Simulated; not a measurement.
# 4 H2O + 1 CH3CN in a periodic box: molecular dynamics, part 2 of 3

The plan is to see how the packed molecules move, order and perhaps react. The start is relaxed first. Runs: 300 steps of 0.5 fs under a Langevin thermostat at 400 K; 400 steps of 0.5 fs under a Langevin thermostat at 400 K. The molecules were packed at random to 0.907 g/cm³.

DFT PBE+D3(BJ), plane waves, PAW, scalar-relativistic, no spin polarisation.

## 6. The trajectory

One step in 16; energies are changes from step 0; msd is the mean square displacement from the start, the centre of mass held:

| time (fs) | T (K) | potential energy change (meV/atom) | msd H (Å²) | msd O (Å²) | msd N (Å²) | msd C (Å²) |
| --- | --- | --- | --- | --- | --- | --- |
| 0.0 | 378 | 0.0 | 0.000 | 0.000 | 0.000 | 0.000 |
| 8.0 | 202 | 17.0 | 0.024 | 0.003 | 0.003 | 0.002 |
| 16.0 | 214 | 23.7 | 0.051 | 0.010 | 0.008 | 0.006 |
| 24.0 | 255 | 20.7 | 0.051 | 0.017 | 0.012 | 0.016 |
| 32.0 | 264 | 24.3 | 0.064 | 0.025 | 0.014 | 0.025 |
| 40.0 | 278 | 31.0 | 0.064 | 0.032 | 0.016 | 0.032 |
| 48.0 | 234 | 36.3 | 0.077 | 0.036 | 0.021 | 0.040 |
| 56.0 | 268 | 25.6 | 0.088 | 0.039 | 0.029 | 0.043 |
| 64.0 | 293 | 26.2 | 0.094 | 0.044 | 0.042 | 0.052 |
| 72.0 | 257 | 30.9 | 0.114 | 0.049 | 0.047 | 0.050 |
| 80.0 | 253 | 34.9 | 0.140 | 0.054 | 0.054 | 0.050 |
| 88.0 | 229 | 35.4 | 0.169 | 0.058 | 0.051 | 0.060 |
| 96.0 | 238 | 44.8 | 0.205 | 0.059 | 0.058 | 0.064 |
| 104.0 | 308 | 37.3 | 0.219 | 0.067 | 0.087 | 0.058 |
| 112.0 | 289 | 37.9 | 0.265 | 0.074 | 0.104 | 0.048 |
| 120.0 | 303 | 43.3 | 0.340 | 0.079 | 0.111 | 0.050 |
| 128.0 | 334 | 47.6 | 0.400 | 0.100 | 0.114 | 0.052 |
| 136.0 | 444 | 43.5 | 0.432 | 0.124 | 0.114 | 0.036 |
| 144.0 | 472 | 47.1 | 0.469 | 0.159 | 0.103 | 0.032 |
| 150.0 | 428 | 54.9 | 0.485 | 0.194 | 0.090 | 0.037 |

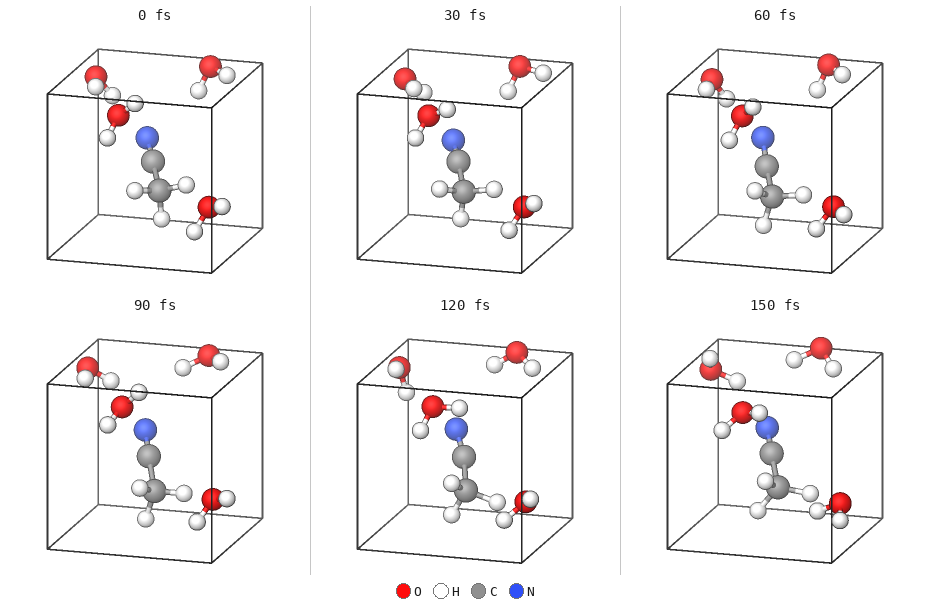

The system at six times, viewed slightly off an axis. Each atom of the cell is drawn once. Atoms are followed across the cell's faces. Sticks are the contacts of the first frame, kept unless stretched by 40 %.

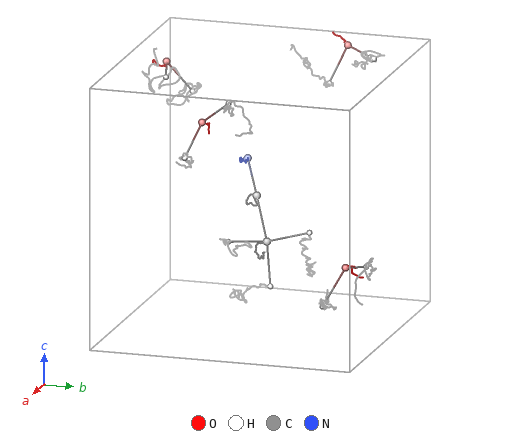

The track of every atom over the whole run, drawn from its starting place (pale balls).

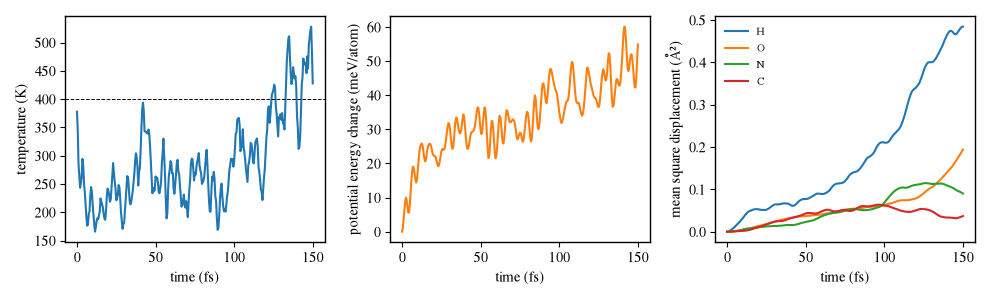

Traces against time; each panel has its own scale. The dashed line is the set temperature.

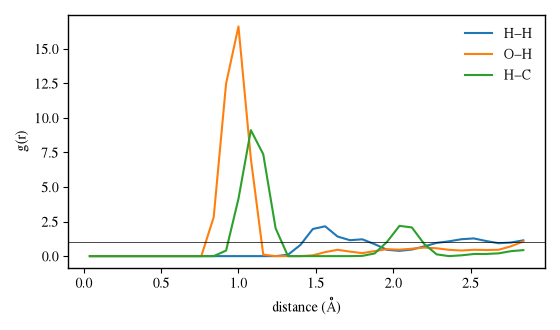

Pair distribution functions over the second half of the run, in bins of 0.08 Å, lightly smoothed, out to 3.0 Å.

First peaks of g(r) (not always the tallest), and, where a minimum follows, the mean number of second-named atoms round a first-named one up to the next minimum:

| pair | peak (Å) | height | minimum (Å) | neighbours |
| --- | --- | --- | --- | --- |
| H–H | 1.56 | 2.2 | 2.04 | 1.4 |
| O–H | 1.00 | 16.6 | 1.24 | 2.0 |
| H–C | 1.08 | 9.1 | 1.32 | 0.3 |

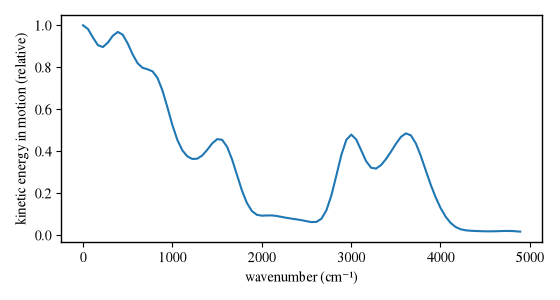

Power spectrum of the mass-weighted velocities; a run of 150 fs resolves no finer than about 440 cm⁻¹.

Maxima of the velocity power spectrum (cm⁻¹, relative height; resolution about 440 cm⁻¹): 390 (97), 1500 (46), 3000 (48), 3610 (49).

## 7. Positions and forces

Extended XYZ, with forces in eV/Å:

```xyz
18
Lattice="5.915 0.000 0.000 0.000 5.915 0.000 0.000 0.000 5.915" Properties=species:S:1:pos:R:3:forces:R:3 pbc="T T T" time_fs=25.0 T=221 dE=0.4235
O     5.129    5.661    2.075   -1.605   -1.713   -1.157
H     5.519    5.330    1.237   -0.226    0.097    0.465
H     5.757    6.247    2.438    1.673    1.426    0.713
O     0.592    4.126    5.721   -0.355   -0.840   -0.621
H     0.977    5.018    5.667    0.653    0.315   -0.162
H     0.819    3.734    4.843   -0.147    0.370    0.631
O     2.146    0.475    5.411   -0.207    1.351   -0.967
H     1.600    1.069    4.809    0.522   -0.934    0.697
H     3.046    0.889    5.236   -0.591   -0.539    0.434
O     4.305    1.983    4.815    1.506    0.597   -0.769
H     4.724    2.821    5.154   -0.441   -0.774   -0.130
H     4.964    1.689    4.119   -0.714    0.354    0.794
C     2.998    2.872    1.796   -1.018   -0.329   -0.628
C     1.903    2.341    2.556   -0.175   -0.010   -0.753
N     0.959    1.845    3.015   -0.265    0.062    0.598
H     2.722    2.760    0.711    0.293   -0.029    0.800
H     3.121    3.917    2.011    0.310    0.846    0.186
H     3.880    2.311    2.068    0.787   -0.248   -0.130
18
Lattice="5.915 0.000 0.000 0.000 5.915 0.000 0.000 0.000 5.915" Properties=species:S:1:pos:R:3:forces:R:3 pbc="T T T" time_fs=50.0 T=263 dE=0.5322
O     5.166    5.718    2.092    0.708   -0.348   -0.845
H     5.349    5.155    1.288   -0.161    0.521    0.666
H     5.997    6.253    2.162   -0.684   -0.296    0.095
O     0.567    4.085    5.761   -0.028   -0.155    0.548
H     1.315    4.721    5.817   -0.194    0.270   -0.287
H     0.597    3.794    4.844    0.072    0.014   -0.408
O     2.125    0.415    5.368    1.062    0.360    0.196
H     1.939    0.934    4.570   -1.125   -0.147   -0.451
H     3.047    0.761    5.415    0.180   -0.538    0.553
O     4.331    2.084    4.788    0.419   -0.310   -0.807
H     4.833    2.687    5.337    0.119    0.542    0.801
H     5.026    1.887    4.121   -0.328   -0.380    0.026
C     3.060    2.815    1.672   -1.973    0.601    1.014
C     1.905    2.239    2.412    1.822    0.783   -0.464
N     1.071    1.836    3.109   -0.607   -0.057   -0.023
H     2.898    2.527    0.647    0.148   -0.123   -0.654
H     2.896    3.941    1.732    0.745   -1.082    0.118
H     4.009    2.414    2.079   -0.174    0.344   -0.078
18
Lattice="5.915 0.000 0.000 0.000 5.915 0.000 0.000 0.000 5.915" Properties=species:S:1:pos:R:3:forces:R:3 pbc="T T T" time_fs=75.0 T=269 dE=0.5224
O     5.192    5.667    2.047    1.071    0.153   -0.482
H     5.543    5.052    1.340   -0.313    0.661    0.712
H     5.932    6.327    2.192   -0.791   -0.836   -0.207
O     0.544    4.049    5.776   -0.101    0.928    0.662
H     1.085    4.856    5.548    0.057   -0.212    0.444
H     0.752    3.518    5.019    0.143   -1.005   -1.029
O     2.154    0.241    5.382   -0.784    0.351   -0.396
H     1.576    0.730    4.745    0.417   -0.075    0.235
H     3.041    0.441    5.041    0.301    0.070    0.135
O     4.319    2.145    4.788   -0.873   -2.337   -2.589
H     4.809    2.685    5.352    1.560    1.732    1.627
H     4.970    1.787    4.129   -0.490    0.500    0.681
C     3.038    2.842    1.552   -0.271    1.223    0.623
C     2.022    2.290    2.364   -0.402    0.352    0.736
N     1.197    1.941    3.102   -0.501   -0.441    0.158
H     2.895    2.419    0.594   -0.062   -0.294   -1.494
H     2.907    3.969    1.524    0.485   -1.057    0.052
H     3.993    2.477    1.936    0.555    0.288    0.132
18
Lattice="5.915 0.000 0.000 0.000 5.915 0.000 0.000 0.000 5.915" Properties=species:S:1:pos:R:3:forces:R:3 pbc="T T T" time_fs=100.0 T=291 dE=0.6318
O     5.206    5.677    1.951   -0.839   -0.254    0.048
H     5.736    5.247    1.280    0.101   -1.038   -0.857
H     5.845    6.325    2.222    0.624    1.200    0.787
O     0.532    4.069    5.746    1.015    1.157    0.026
H     1.303    4.779    5.579   -1.502   -1.212    0.076
H     0.819    3.256    5.310    0.122   -0.053   -0.165
O     2.100    0.178    5.434   -0.345   -0.903    1.080
H     1.712    0.810    4.829    0.247    0.579   -0.857
H     3.060    0.236    5.467    0.414    0.559   -0.372
O     4.255    2.096    4.760    1.349    0.249   -0.530
H     4.471    2.962    5.192    0.215   -0.704   -0.560
H     5.077    1.875    4.223   -1.071    0.461    0.697
C     3.073    2.924    1.476   -0.494   -1.069   -0.371
C     2.087    2.440    2.382   -1.804   -0.615    0.653
N     1.234    2.020    3.071    0.849    0.306   -0.426
H     2.989    2.421    0.482   -0.096    0.242    0.727
H     3.002    3.979    1.383   -0.036    1.266   -0.120
H     4.008    2.676    1.937    1.250   -0.171    0.163
18
Lattice="5.915 0.000 0.000 0.000 5.915 0.000 0.000 0.000 5.915" Properties=species:S:1:pos:R:3:forces:R:3 pbc="T T T" time_fs=125.0 T=417 dE=0.6572
O     5.190    5.797    1.895    0.834   -1.217   -0.838
H     5.474    5.071    1.248   -0.580    0.826    0.667
H     6.084    6.094    2.158   -0.327    0.357    0.123
O     0.513    3.954    5.879   -0.397   -1.625   -0.459
H     1.153    4.564    5.496    0.516    0.933   -0.077
H     0.665    3.119    5.355   -0.409    0.697    0.705
O     1.982    0.235    5.369   -0.011   -0.472    0.443
H     1.910    0.506    4.446   -0.069    0.493   -0.403
H     2.893    0.447    5.611    0.287    0.075   -0.101
O     4.320    2.138    4.751    0.532   -0.054   -1.033
H     4.374    3.109    4.708    0.037    0.044    0.253
H     4.856    1.891    3.957   -0.262   -0.147    0.635
C     3.087    2.995    1.487   -0.021   -2.817    0.306
C     2.001    2.551    2.385    0.501   -0.440   -0.136
N     1.268    2.049    3.151    0.328    0.569   -0.793
H     3.167    2.305    0.564   -0.402    1.042    1.328
H     2.982    3.993    1.183   -0.219    1.584   -0.419
H     4.050    2.862    2.039   -0.339    0.150   -0.200
18
Lattice="5.915 0.000 0.000 0.000 5.915 0.000 0.000 0.000 5.915" Properties=species:S:1:pos:R:3:forces:R:3 pbc="T T T" time_fs=150.0 T=428 dE=0.9880
O     5.199    5.926    1.865    0.856   -0.064   -0.562
H     4.992    5.041    1.466    0.797    0.874    0.184
H     6.115    6.202    1.528   -1.713   -0.808    0.374
O     0.442    3.759    5.952    0.297   -2.009   -0.584
H     0.960    4.357    5.410    0.343    1.358   -0.218
H     0.784    2.899    5.557   -0.692    0.912    0.889
O     1.800    0.203    5.262    0.863    1.124    1.020
H     1.556    1.082    4.844    0.447   -1.156    0.003
H     2.570    0.413    5.877   -1.036   -0.273   -1.175
O     4.476    2.186    4.610   -1.087   -1.526   -0.407
H     4.999    2.947    4.795    0.812    1.456    0.513
H     5.077    1.627    4.089   -0.130   -0.085   -0.131
C     3.067    3.014    1.623    1.045   -0.058    0.581
C     2.055    2.475    2.514    0.292    0.571   -0.318
N     1.193    2.048    3.167    0.106    0.021    0.154
H     3.120    2.314    0.745   -0.067    1.198    0.126
H     2.926    4.140    1.455   -0.099   -1.583   -0.210
H     4.098    2.887    2.108   -1.035    0.046   -0.239
```

Reading of run 1. Against a set 400 K the second half averages 329 K, going from 269 to 428 K over that half. Over the second half H atoms stand 0.5 Å (root mean square) from where they began, and the farthest move is 1.2 Å.

## 8. Run 2

400 steps of 0.5 fs under a Langevin thermostat at 400 K, starting from the last frame of an earlier run, with new velocities.

Contents of input.yaml:

```yaml
crystal:
  lattice:
    - [5.915482, 0.0, 0.0]
    - [0.0, 5.915482, 0.0]
    - [0.0, 0.0, 5.915482]
  atoms:
    - { symbol: O, position: [0.87892513, 1.00179621, 0.31523897] }
    - { symbol: H, position: [0.84389107, 0.85224545, 0.24791128] }
    - { symbol: H, position: [1.03369641, 1.04837922, 0.25829302] }
    - { symbol: O, position: [0.07466001, 0.63543095, 1.00621762] }
    - { symbol: H, position: [0.16232703, 0.73660776, 0.91457318] }
    - { symbol: H, position: [0.13250386, 0.49000395, 0.93939393] }
    - { symbol: O, position: [0.30421873, 0.03431181, 0.88955817] }
    - { symbol: H, position: [0.26312586, 0.1829013, 0.81882701] }
    - { symbol: H, position: [0.43446538, 0.06986688, 0.99351601] }
    - { symbol: O, position: [0.75664626, 0.36947467, 0.77924523] }
    - { symbol: H, position: [0.84501062, 0.49819592, 0.81066908] }
    - { symbol: H, position: [0.85832285, 0.27503968, 0.69125349] }
    - { symbol: C, position: [0.51840683, 0.50960115, 0.27441259] }
    - { symbol: C, position: [0.3473369, 0.41846542, 0.42498495] }
    - { symbol: "N", position: [0.20170681, 0.34625197, 0.53539885] }
    - { symbol: H, position: [0.52737919, 0.3911219, 0.12595883] }
    - { symbol: H, position: [0.49468927, 0.69979873, 0.24591737] }
    - { symbol: H, position: [0.69282757, 0.48807376, 0.35640072] }
basis:
  ecutwfc: 420.0
kpoints:
  mp_grid: { grid: [1, 1, 1] }
hamiltonian:
  xc: pbe
  dispersion: d3bj
scf:
  occupations: { method: fermi_dirac, width: 0.05 }
  lower_state_search: "off"
md:
  timestep: 0.5
  n_steps: 400
  ensemble: nvt_langevin
  temperature: 400.0
  initial_velocities: maxwell_boltzmann
  seed: 700569
  friction: 0.02
```

The run is started by

```bash
$ dft run input.yaml --threads 1 --pin off --max-ram 3072MiB --backend cpu --events-out ev --progress --plain --runs-dir out
```

Output, shortened:

```text
Warning: md: disabling space-group detection — thermal motion breaks the input geometry's symmetry, so no spatial operation reduces the k-mesh or symmetrises the density; time reversal is kept, so that k and −k are solved as one point where they differ and the mesh holds both, and exact [...]
Warning: RAYON_NUM_THREADS=1 ignored (pool sized by the plan → 1); use --threads N
[...]
Pseudopotentials: kind: paw
Pseudopotential: O, paw, valence charge 6, recommended cutoff 420 eV (normal), O.paw
Pseudopotential: H, paw, valence charge 1, recommended cutoff 420 eV (normal), H.paw
[...]
md step     3: t =     1.50 fs  T =   430.0 K  F+E_penalty+E_count = -3331.66319015 eV  E_kin = 1.000363 eV  (8 SCF iters)
[...]
md step     6: t =     3.00 fs  T =   379.4 K  F+E_penalty+E_count = -3331.47954836 eV  E_kin = 0.882817 eV  (6 SCF iters)
[...]
md step     9: t =     4.50 fs  T =   364.2 K  F+E_penalty+E_count = -3331.40337490 eV  E_kin = 0.847424 eV  (6 SCF iters)
[...]
md step    11: t =     5.50 fs  T =   448.0 K  F+E_penalty+E_count = -3331.54941292 eV  E_kin = 1.042379 eV  (5 SCF iters)
md step    12: t =     6.00 fs  T =   487.3 K  F+E_penalty+E_count = -3331.60754601 eV  E_kin = 1.133898 eV  (6 SCF iters)
```

## 9. The output, continued: dynamics from the last frame of the run before

Output, continued, shortened:

```text
md step    13: t =     6.50 fs  T =   472.4 K  F+E_penalty+E_count = -3331.63536021 eV  E_kin = 1.099011 eV  (5 SCF iters)
[...]
md step    28: t =    14.00 fs  T =   519.1 K  F+E_penalty+E_count = -3331.70239105 eV  E_kin = 1.207752 eV  (6 SCF iters)
[...]
md step    43: t =    21.50 fs  T =   424.3 K  F+E_penalty+E_count = -3331.42777495 eV  E_kin = 0.987262 eV  (6 SCF iters)
[...]
  atom   3  H      1.34220879    -0.53800610    -0.03259259
  atom   4  O      1.28892829     0.12895148    -1.21499017
  atom   5  H     -0.17724997    -1.42755245    -0.25181512
  atom   6  H     -0.95939841     1.21554289     1.38224124
  atom   7  O     -1.20676072     0.85667451    -1.18230624
  atom   8  H      0.17235086    -0.80303912     0.65037901
[...]
--- MD trajectory: 400 steps, t = 0.0 → 200.0 fs ---
  final state: T = 292.3 K   F+E_penalty+E_count = -3331.79753924 eV   E_kin = 0.680119 eV
```

Run time: 4.5 min. Hardware: 1 thread of Arm Neoverse V2, shared host; peak memory 0.32 GiB.

## 10. Frames and traces

One step in 29; energies are changes from step 0; msd is the mean square displacement from the start, the centre of mass held:

| time (fs) | T (K) | potential energy change (meV/atom) | msd H (Å²) | msd N (Å²) | msd O (Å²) | msd C (Å²) |
| --- | --- | --- | --- | --- | --- | --- |
| 0.0 | 378 | 0.0 | 0.000 | 0.000 | 0.000 | 0.000 |
| 14.5 | 527 | -11.6 | 0.117 | 0.032 | 0.010 | 0.004 |
| 29.0 | 388 | 11.7 | 0.231 | 0.102 | 0.027 | 0.018 |
| 43.5 | 550 | -6.7 | 0.262 | 0.139 | 0.038 | 0.033 |
| 58.0 | 417 | -14.0 | 0.270 | 0.134 | 0.040 | 0.071 |
| 72.5 | 482 | -5.2 | 0.360 | 0.169 | 0.049 | 0.093 |
| 87.0 | 473 | -10.9 | 0.526 | 0.193 | 0.067 | 0.093 |
| 101.5 | 311 | 6.1 | 0.684 | 0.188 | 0.092 | 0.077 |
| 116.0 | 273 | -14.3 | 0.785 | 0.150 | 0.120 | 0.078 |
| 130.5 | 328 | -13.4 | 0.926 | 0.147 | 0.150 | 0.071 |
| 145.0 | 465 | -17.2 | 1.284 | 0.186 | 0.190 | 0.077 |
| 159.5 | 386 | -16.3 | 1.631 | 0.290 | 0.240 | 0.070 |
| 174.0 | 429 | -22.4 | 1.749 | 0.384 | 0.306 | 0.072 |
| 188.5 | 353 | -21.8 | 1.902 | 0.388 | 0.332 | 0.084 |
| 200.0 | 292 | -17.2 | 2.002 | 0.386 | 0.352 | 0.075 |

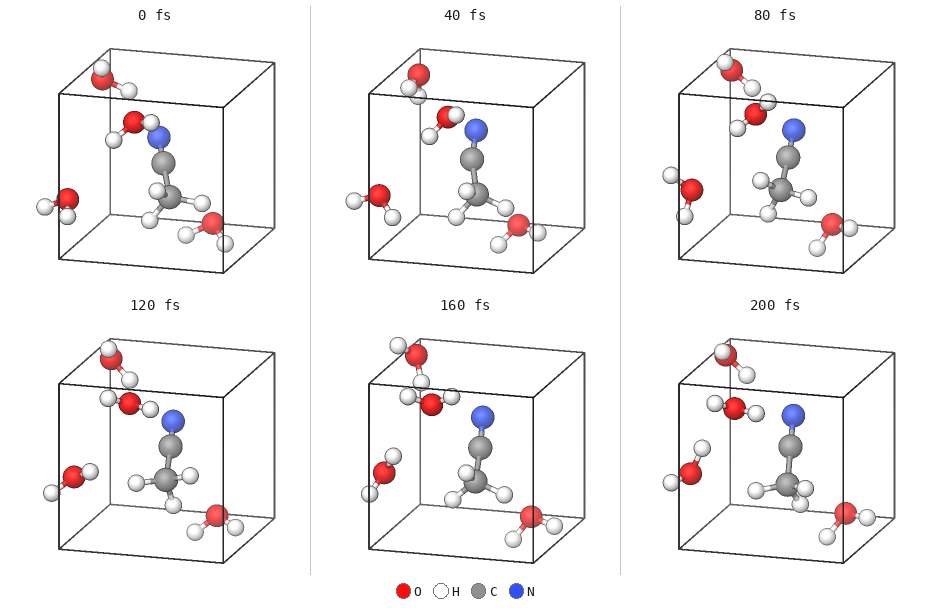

The system at six times, viewed slightly off an axis. Each atom of the cell is drawn once. Atoms are followed across the cell's faces. Sticks are the contacts of the first frame, kept unless stretched by 40 %.

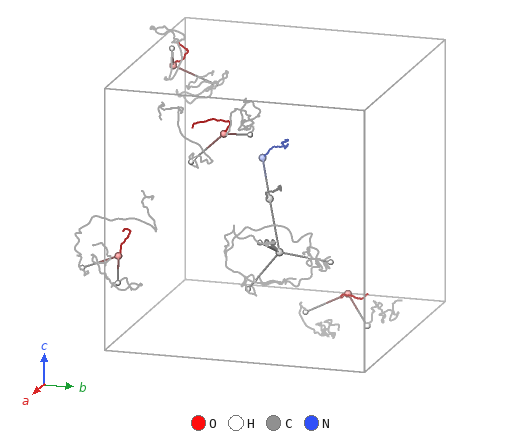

The track of every atom over the whole run, drawn from its starting place (pale balls).

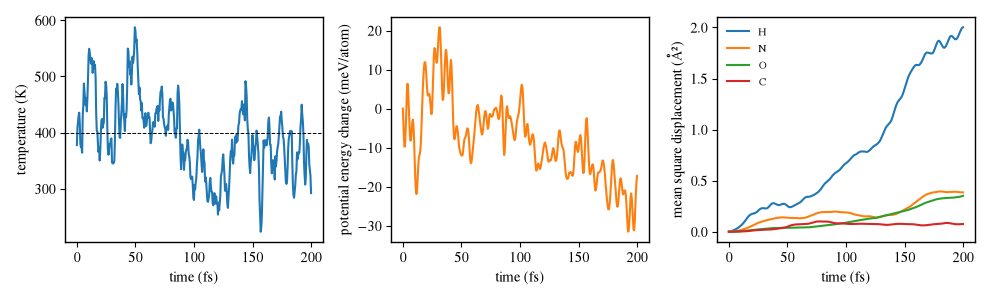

Traces against time; each panel has its own scale. The dashed line is the set temperature.

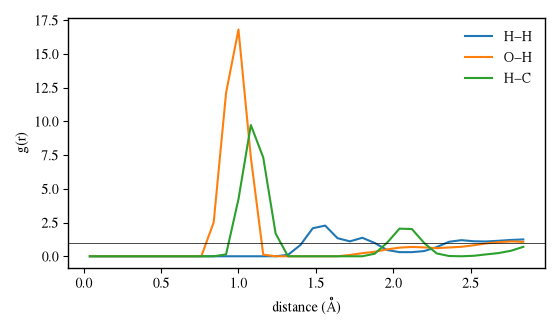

Pair distribution functions over the second half of the run, in bins of 0.08 Å, lightly smoothed, out to 3.0 Å.

First peaks of g(r) (not always the tallest), and, where a minimum follows, the mean number of second-named atoms round a first-named one up to the next minimum:

| pair | peak (Å) | height | minimum (Å) | neighbours |
| --- | --- | --- | --- | --- |
| H–H | 1.56 | 2.3 | 2.12 | 1.5 |
| O–H | 1.00 | 16.8 | 1.24 | 2.0 |
| H–C | 1.08 | 9.7 | 1.32 | 0.3 |

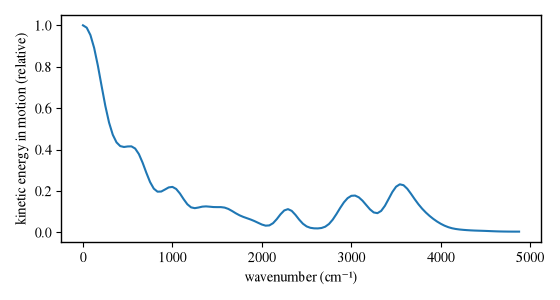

Power spectrum of the mass-weighted velocities; a run of 200 fs resolves no finer than about 330 cm⁻¹.

(Part 2 of 3 ends here.)
